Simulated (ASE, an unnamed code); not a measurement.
**Localised basis functions on Σ7 (111) twist boundary in Li (162 atoms)**

Wanted: errors and times of a linear-scaling basis for Σ7 (111) twist boundary in Li (162 atoms). A setting counts as converged where the r.m.s. difference of forces stays under 1 % of the r.m.s. force.

Calculated with the unnamed code; Kohn-Sham DFT, PBE, PAW (set soft_2), plane waves.

### Step 1. The starting structure

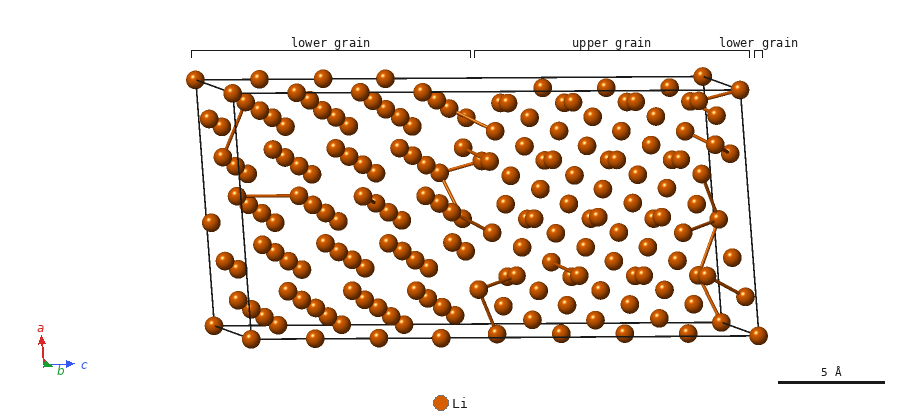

Start, viewed from the side, with the c axis across the page; lithium orange. Bonds to atoms that aren't drawn are left out. Some periodic images of atoms are drawn too.

The cell holds 162 atoms: 162 Li. Its edges and angles: a = 13.133 Å, b = 13.133 Å, c = 24.318 Å, α = 90.0°, β = 90.0°, γ = 120.0°. It derives from Li (bcc). Bcc Li (a = 3.51 Å); two grains turned against each other by 81.79 deg about [111]; 1 x 1 coincidence cells, 4 lattice periods a grain, two boundaries a cell, upper grain shifted by [0.002, 0.804] of the boundary cell and opened by 0 Å, one atom of each pair nearer than 1.976 Å removed; not relaxed, displaced by a Gaussian of 0.02 Å. Regions: lower grain, 84 atoms (84 Li); upper grain, 78 atoms (78 Li).

Limits known from the start: The host structure and its lattice constant were typed by rule, without a check against the phase diagram. Sampling is at Γ alone, for a cell whose shortest periodic width is 11 Å.

### Step 2. Plane-wave single point

The first run fixes the reference, at a cutoff of 420 eV.

Input file input.yaml:

```yaml
crystal:
  lattice:
    - [13.13322, 0.0, 0.0]
    - [-6.56661, 11.3737, 0.0]
    - [0.0, 0.0, 24.31799]
  atoms:
    - { symbol: Li, position: [0.85653, 0.28521, 0.0001] }
    - { symbol: Li, position: [0.81084, 0.04832, 0.04099] }
    - { symbol: Li, position: [0.71746, 0.57634, 0.00072] }
    - { symbol: Li, position: [0.95105, 0.75927, 0.04076] }
    - { symbol: Li, position: [0.42663, 0.14178, 0.9991] }
    - { symbol: Li, position: [0.66658, 0.33558, 0.04162] }
    - { symbol: Li, position: [0.9025, 0.52165, 0.0843] }
    - { symbol: Li, position: [0.62157, 0.096, 0.08144] }
    - { symbol: Li, position: [0.86003, 0.28484, 0.12493] }
    - { symbol: Li, position: [0.81004, 0.04793, 0.16628] }
    - { symbol: Li, position: [0.57414, 0.85978, 0.00254] }
    - { symbol: Li, position: [0.28666, 0.42807, 0.99994] }
    - { symbol: Li, position: [0.52549, 0.62069, 0.04129] }
    - { symbol: Li, position: [0.75987, 0.80681, 0.08407] }
    - { symbol: Li, position: [0.99999, 0.00257, 0.99902] }
    - { symbol: Li, position: [0.23934, 0.18964, 0.04182] }
    - { symbol: Li, position: [0.47741, 0.37873, 0.08338] }
    - { symbol: Li, position: [0.71386, 0.56898, 0.12359] }
    - { symbol: Li, position: [0.95637, 0.76314, 0.16698] }
    - { symbol: Li, position: [0.42528, 0.14005, 0.12514] }
    - { symbol: Li, position: [0.66526, 0.33225, 0.16685] }
    - { symbol: Li, position: [0.90192, 0.52083, 0.20771] }
    - { symbol: Li, position: [0.61831, 0.09557, 0.2081] }
    - { symbol: Li, position: [0.85937, 0.28585, 0.25021] }
    - { symbol: Li, position: [0.81014, 0.04837, 0.29123] }
    - { symbol: Li, position: [0.14285, 0.71436, 0.99956] }
    - { symbol: Li, position: [0.37829, 0.90292, 0.04238] }
    - { symbol: Li, position: [0.09248, 0.47328, 0.04148] }
    - { symbol: Li, position: [0.33398, 0.66678, 0.08315] }
    - { symbol: Li, position: [0.57394, 0.86038, 0.12454] }
    - { symbol: Li, position: [0.04733, 0.23817, 0.08289] }
    - { symbol: Li, position: [0.28434, 0.42839, 0.12512] }
    [... 124 atom lines left out ...]
    - { symbol: Li, position: [0.62186, 0.32756, 0.95921] }
    - { symbol: Li, position: [0.95617, 0.99379, 0.91677] }
    - { symbol: Li, position: [0.90944, 0.18624, 0.95795] }
    - { symbol: Li, position: [0.00031, 0.80025, 0.87518] }
    - { symbol: Li, position: [0.23632, 0.84914, 0.91725] }
    - { symbol: Li, position: [0.19397, 0.04221, 0.95797] }
kpoints:
  mp_grid: { grid: [1, 1, 1] }
hamiltonian:
  xc: pbe
scf:
  occupations: { method: cold, width: 0.15 }
output:
  forces: true
  stress: true
  populations: true
  dos:
    method: { smearing: { sigma: 0.15 } }
    de: 0.1
    projected:
      site_lists:
        Li: [Li]
        upper_grain: [84, 85, 86, 87, 88, 89, 90, 91, 92, 93, 94, 95, 96, 97, 98, 99, 100, 101, 102, 103, 104, 105, 106, 107, 108, 109, 110, 111, 112, 113, 114, 115, 116, 117, 118, 119, 120, 121, 122, 123, 124, 125, 126, 127, 128, 129, 130, 131, 132, 133, 134, 135, 136, 137, 138, 139, 140, 141, 142, 143, 144, 145, 146, 147, 148, 149, 150, 151, 152, 153, 154, 155, 156, 157, 158, 159, 160, 161]
  eigenvalues: true
  write_density: true
  write_potential: true
  volumetric_format: npy
```

Command:

```sh
$ dft run input.yaml --threads 8 --pin off --max-ram 15872MiB --backend cpu --events-out ev --progress --plain --runs-dir out
```

Numbers of over 12 decimals in the logs are rounded to 6 here.

The log of the run:

```text
Engine: dft, x86_64-unknown-linux-gnu
Pseudopotentials: kind: paw
Pseudopotential: Li, paw, valence charge 3, recommended cutoff 420 eV (normal), Li.paw
[... 5 lines on functional and potentials left out ...]
Crystal: 162 atoms, lattice volume = 3632.459 Å³
Basis set: ecut = 420 eV, 70847 PW (Γ), exchange–correlation on 180×180×360 points (8 copies of the dense FFT grid, shifted against one another)
Bands: 405, of which v1, the nominal top of the filled ones, is band 243 counted from 1 (242 counted from 0)
Symmetry: 1 space group operations
Space group: P1 (ITA 1), of the structure as read, at distance tolerance 1.5e-4 Å
k-points: 1
[... 3 lines on functional and potentials left out ...]
Initial density: superposition of atomic densities (neutral atoms: chi_scale 0, normalization atom), corrected by the library's trained network
Initial wavefunctions: pseudopotential atomic-orbital guess
Functional: x = pbe(κ = 0.804, μ = 0.219515), c = pbe(β = 0.066725)
SCF iter   1: F=—  HF=-33142.759650 eV  |F-HF|=—  |Δ(HF+E_count)|=         —  Δρ=1.38e-3  dr2=5.57e-1  ethr=1.77e-3  ⟨swp⟩=13.0  Hψ=2750  notcnv=0
preconditioner: auto → Kerker (q_TF=auto, 1.951 Å⁻¹)  [metal: Δε(μ)=0.050 eV  Ē_g=3.653 eV  σ=0.150 eV  W_gap=0.23  n_scr=452 (ndim 8)  ℏωp=7.8 eV  f_vac=0.000  D(μ)=171.16/eV (n_scr^D=1510)]
SCF iter   2: F=—  HF=-33142.713347 eV  |F-HF|=—  |Δ(HF+E_count)|=   4.63e-2  S|Δr|=    0.00e0  Δρ=8.32e-4  dr2=1.60e-1  ethr=1.15e-4  ⟨swp⟩=1.0  Hψ=466  notcnv=0
SCF iter   3: F=—  HF=-33142.695088 eV  |F-HF|=—  |Δ(HF+E_count)|=   1.83e-2  S|Δr|=    0.00e0  Δρ=1.95e-4  dr2=7.64e-3  ethr=3.30e-5  ⟨swp⟩=2.0  Hψ=342  notcnv=0
SCF iter   4: F=—  HF=-33142.694817 eV  |F-HF|=—  |Δ(HF+E_count)|=   2.70e-4  S|Δr|=    0.00e0  Δρ=8.71e-5  dr2=3.56e-3  ethr=1.57e-6  ⟨swp⟩=1.0  Hψ=291  notcnv=0
SCF iter   5: F=—  HF=-33142.694747 eV  |F-HF|=—  |Δ(HF+E_count)|=   6.98e-5  S|Δr|=    0.00e0  Δρ=2.12e-5  dr2=7.71e-5  ethr=7.32e-7  ⟨swp⟩=1.0  Hψ=291  notcnv=0
SCF iter   6: F=—  HF=-33142.695147 eV  |F-HF|=—  |Δ(HF+E_count)|=   3.99e-4  S|Δr|=    0.00e0  Δρ=5.87e-6  dr2=4.62e-6  ethr=1.59e-8  ⟨swp⟩=2.0  Hψ=374  notcnv=0
SCF iter   7: F=—  HF=-33142.695146 eV  |F-HF|=—  |Δ(HF+E_count)|=   2.55e-7  S|Δr|=    0.00e0  Δρ=1.53e-6  dr2=3.31e-7  ethr=9.50e-10  ⟨swp⟩=2.0  Hψ=357  notcnv=0
SCF iter   8: F=-33142.695146 eV  HF=-33142.695146 eV  |F-HF|=2.18e-8  |Δ(HF+E_count)|=   1.32e-8  S|Δr|=    0.00e0  Δρ=4.53e-7  dr2=3.91e-8  ethr=2.06e-11  ⟨swp⟩=15.0  Hψ=2452  notcnv=0
SCF 1 converged in 8 iterations: F = -33142.695146 eV  dr2 = 3.91e-8
  greatest PAW one-centre occupation: 1.000 electrons in one spin orbital (limit 2), on the Li atom at site 83 (counted from 0), in its partial waves of l = 0
SCF converged after 8 iterations
Stability not checked: this state was not tested for a lower state beside it, because cold or Methfessel-Paxton smearing, or corrected tetrahedra, fill the levels in a way that the test cannot read (fill_not_monotonic; see scf.lower_state_search)
Free energy (F): -33142.695146 eV
Harris-Foulkes:  -33142.695146 eV  (|F-HF|=2.18e-8)
Internal energy: -33141.987842 eV  (E = F + TS)
E sigma→0 (E₀):  -33142.459378 eV
Entropy (-TS):   -0.707304 eV (-4.366 meV/atom)
Fermi energy:    0.738710 eV
Step filling:    the computed levels leave a gap of 0.0060 eV = 0.0 smearing widths at the electron count; against every level under it full and every level over it empty, smearing changes F+E_penalty+E_count by -188.880 meV and its σ→0 estimate by +46.888 meV
--- Per-component energies (eV) ---
  E_band       = -15003.389229
  E_kinetic    = 3403.056048
  E_local      = -22383.670471  (includes V_loc(G=0)·N_el)
  E_nonlocal   = -5389.831210
  E_hartree    = 6742.598693
  E_xc         = -1609.205426
  E_vxc        = -2070.819036  (∫ρ·V_xc dr)
  E_paw        = -3402.507315  (= ΣΔE_a)
  E_vpaw       = -2047.322500  (= ΣTr[D̂ρ^β])
  E_aug_tail   = 0.002095  (compensation charges beyond the density's cutoff)
  E_ewald      = -10502.430257
  E_smearing   = -0.707304  (= −TS)
  E_closure    = 0.000000  (closes the sum)
  Σ components = -33142.695146   (vs F -33142.695146, Δ=0.00e0)
--- Forces (eV/Å), atoms counted from 1 ---
  atom   1  Li    -1.11927808     0.97514626     0.73118376
  atom   2  Li    -0.03880565    -0.30339545     0.26452032
  atom   3  Li    -0.26776787    -0.62549230     0.74534627
  atom   4  Li     0.01406816     0.13996925    -0.07616981
  atom   5  Li     0.11440780    -0.25830553     0.20672046
  atom   6  Li     0.39474790     0.01751396     1.37110387
  atom   7  Li    -0.01590017     0.00498096    -0.09058767
  atom   8  Li    -0.01574076     0.08094390    -0.12535295
  atom   9  Li    -0.01763689    -0.00514893    -0.03468652
  atom  10  Li     0.00720409     0.00036726    -0.05774367
  atom  11  Li     0.02551726     0.28015230     0.03928282
  atom  12  Li     0.03891273     0.00217518    -0.17099246
  atom  13  Li     0.06186472    -0.02076513     0.06101950
  atom  14  Li     0.01074632     0.01726337    -0.07439901
[...]
atom 161  Li     0.14568529     0.39198179    -0.35388832
  atom 162  Li     0.35282489    -0.29963533    -0.40027825
  max |Σ_I F_I| component: 1.12e-5 eV/Å
--- Stress (GPa, compression-positive) ---
       -0.122313      -0.012590      -0.059818
       -0.012590      -0.037885      -0.065658
       -0.059818      -0.065658      -1.445023
  P = ⅓ Tr σ = -0.5351 GPa (-5.351 kbar)
--- Band table (eV) ---
  k-point 0: bands = ["-46.6178", "-46.5995", "-46.5905", "-46.5665", [... 389 levels ...], "4.9863", "5.0001", "5.0320", "5.0591", "5.0639", "5.1124", "5.1401", "5.1677", "5.2064", "5.2417", "5.2679", "5.2771"]
--- Löwdin populations: 162 sites ---
  site symbol       q [e]
     0     Li      2.8898
     1     Li      2.9274
     2     Li      2.9002
[...]
161     Li      2.9299
  spilling = 0.031716 (of n_electrons = 486.000000)
```

Run time: 17 s. Hardware: 8 threads of Intel Xeon Platinum 8488C (Sapphire Rapids), shared host; peak memory 4 GiB; 2.1 min of CPU time.

Read from the output:

| Quantity | Value |
| --- | --- |
| free energy | -33142.6951 eV |
| free energy per atom | -204.5845 eV/atom |
| SCF cycles | 8 |
| pressure | -0.5351 GPa |
| r.m.s. force component | 0.2835 eV/Å |
| longest force | 1.846 eV/Å |
| Fermi energy | 0.7387 eV |
| levels partly filled by over 2 per cent | 25 |
| spilling of the projection | 0.03172 |

Length of the force by element:

```
element  coordination  atoms  mean length of the force (eV/Å)  spread   least  most
     Li           all    162                            0.254   0.420  0.0048  1.85
```

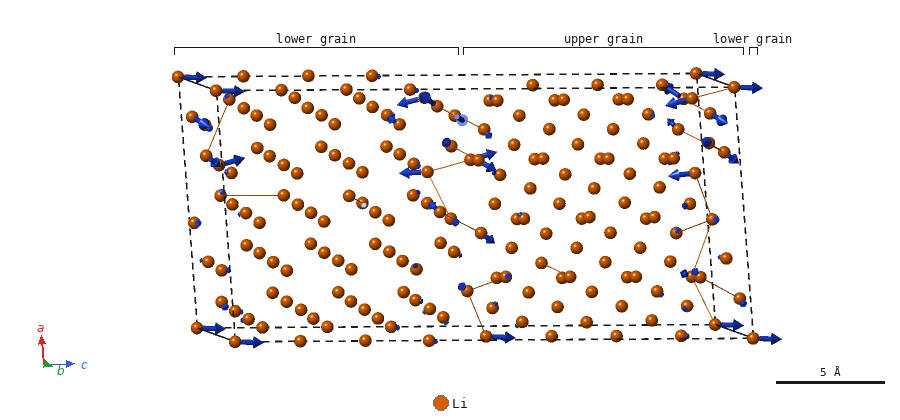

Forces as arrows; the longest in the cell is 1.85 eV/Å. Bonds to atoms that aren't drawn are left out. Some periodic images of atoms are drawn too.

The mean of these charges, 0.095 e, is only the charge that the projection spills.

Löwdin charges by element (they lack the spilled electrons, 0.095 e an atom on average):

```
element  coordination  atoms  mean charge (e)  spread   least   most
     Li           all    162           0.0951  0.0202  0.0266  0.160
```

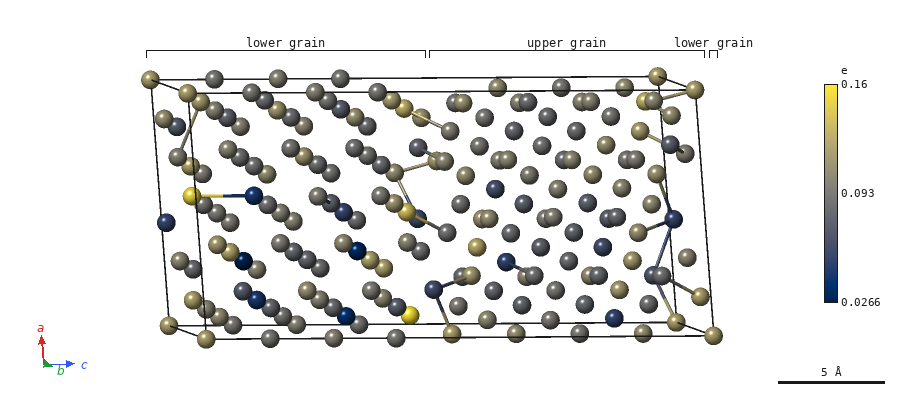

Atoms coloured by Löwdin charge. Bonds to atoms that aren't drawn are left out. Some periodic images of atoms are drawn too.

By region:

```
     region  atoms  mean length of the force (eV/Å)
lower grain     84                            0.243
upper grain     78                            0.266
```

Density of states as counts of states in windows of 1 eV (from the Fermi level), total and the larger projections:

```
from (eV)  to (eV)  total  Li s  upper grain
      -14       -4    0.0   0.0          0.0
       -4       -3    6.0   6.0          2.9
       -3       -2   41.8  41.3         19.8
       -2       -1   32.2  30.8         15.1
       -1        0   91.2  74.6         35.7
        0        1   85.8  44.8         21.5
        1        2   41.8  13.7          6.8
        2        3   58.0   9.2          4.6
        3        4   88.9  21.2         10.0
```

The stored curve holds about 171 of the 486 electrons; the rest, give or take the few that broadening carries across the Fermi level, lie in deeper levels below its range.

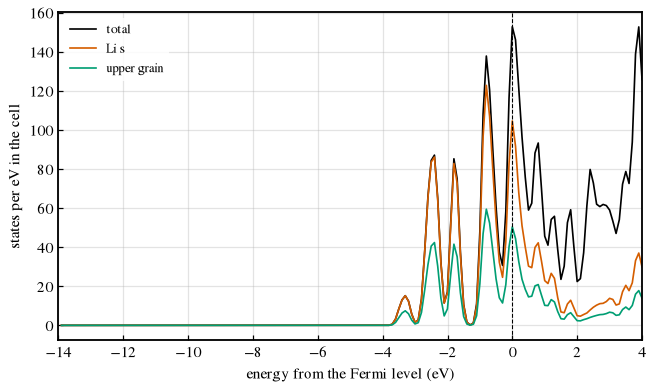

Total and projected density of states, with the broadening of the input.

The levels nearest the highest filled one (over half full), pooled over k-points and spins:

```
level less the highest filled one (eV)  occupation
                               -0.0349        1.46
                               -0.0252        1.37
                               -0.0199        1.31
                               -0.0105        1.22
                                -0.006        1.18
                                     0        1.11
                                0.0457       0.685
                                0.0587       0.579
                                0.0656       0.527
                                0.0809       0.421
                                0.0921       0.354
                                 0.101       0.304
```

Planar average of the electrostatic potential energy along the normal, with the Fermi level as zero, after a running mean with a triangular window 4 Å wide at its base:

```
height (Å)  potential energy (eV)
       0.0                  -0.31
       0.9                  -0.56
       1.9                  -0.59
       2.8                  -0.55
       3.9                  -0.56
       4.9                  -0.60
       5.8                  -0.61
       6.8                  -0.58
       7.7                  -0.56
       8.6                  -0.57
       9.7                  -0.59
      10.7                  -0.44
      11.6                  -0.18
      12.6                  -0.13
      13.5                  -0.37
      14.5                  -0.56
      15.5                  -0.58
      16.5                  -0.60
      17.4                  -0.61
      18.4                  -0.60
      19.3                  -0.58
      20.3                  -0.58
      21.3                  -0.52
      22.3                  -0.28
      23.2                  -0.10
      24.2                  -0.27
```

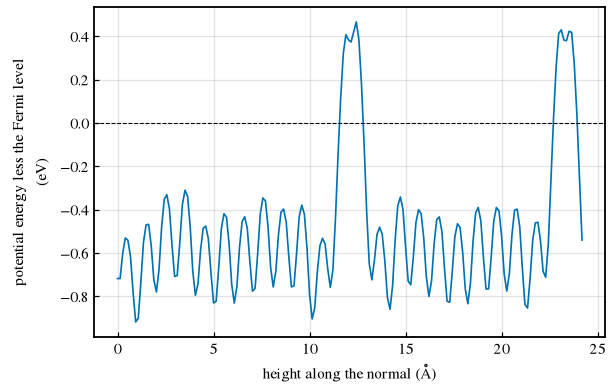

Planar average of the electrostatic potential energy; the dashed line is the Fermi level.

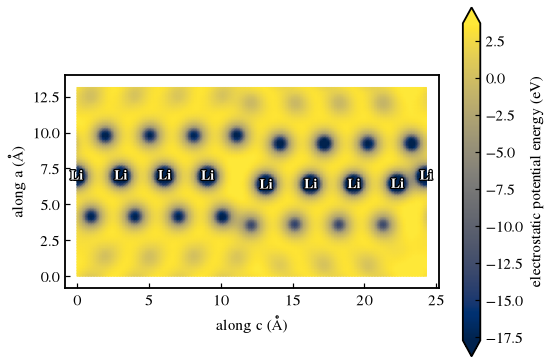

Electrostatic potential energy in the ca plane at fractional y = 0.001, with atoms of Li within 0.2 Å of it. With pseudopotentials it is smooth inside the atoms' cores, unlike the true potential. The map starts off the cell's origin, so that atoms lie inside it.

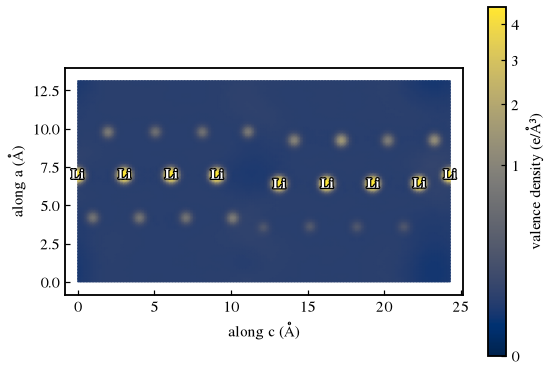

Valence density in the ca plane at fractional y = 0.001, with atoms of Li within 0.2 Å of it. It is the smooth field of the valence electrons, not physical close to the nuclei. The map starts off the cell's origin, so that atoms lie inside it. The colour scale is stretched toward low values.

Löwdin charges run from +0.03 to +0.16 e, about a mean that is the spilled charge alone. Among metals such projection charges depend strongly on the orbitals used and are no measure of ionicity.

### Step 3. Structure statistics

These statistics describe the geometry on which the runs were made.

Density 0.514 g/cm³, 22.42 Å³ an atom.

Pair distribution function in bins of 0.2 Å:

```
r (Å)  total
 1.90   0.03
 2.10   0.13
 2.30   0.08
 2.50   0.12
 2.70   0.06
 2.90   0.56
 3.10   6.40
 3.30   0.12
 3.50   3.74
 3.70   0.05
 3.90   0.15
 4.10   0.15
 4.30   0.15
 4.50   0.21
 4.70   0.12
 4.90   3.33
 5.10   0.58
 5.30   0.30
 5.50   0.20
 5.70   1.25
 5.90   3.80
 6.10   1.68
 6.30   0.25
 6.50   0.24
 6.70   0.34
 6.90   0.36
 7.10   0.78
 7.30   0.34
```

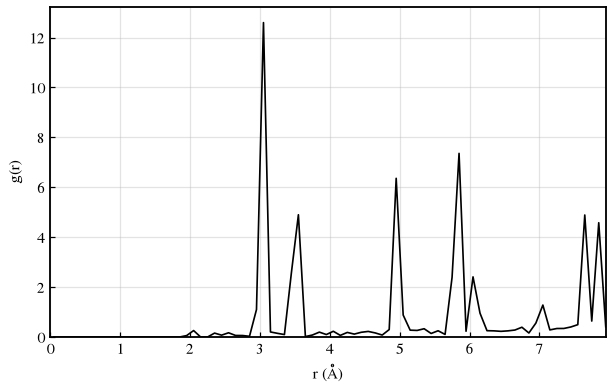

Pair distribution functions.

The first peak of g(r) lies near 3.04 Å.

[end of part 1 of 2]

[Logs are printed without paths, hosts, clocks, repeated set-up lines and the standing remarks that a program may print on its own settings, such as how far it seeks lower states.]

[Hosts, paths, dates, database ids (printed as entryN), source tags and the programs' standing remarks are cut or masked in the printed files.]
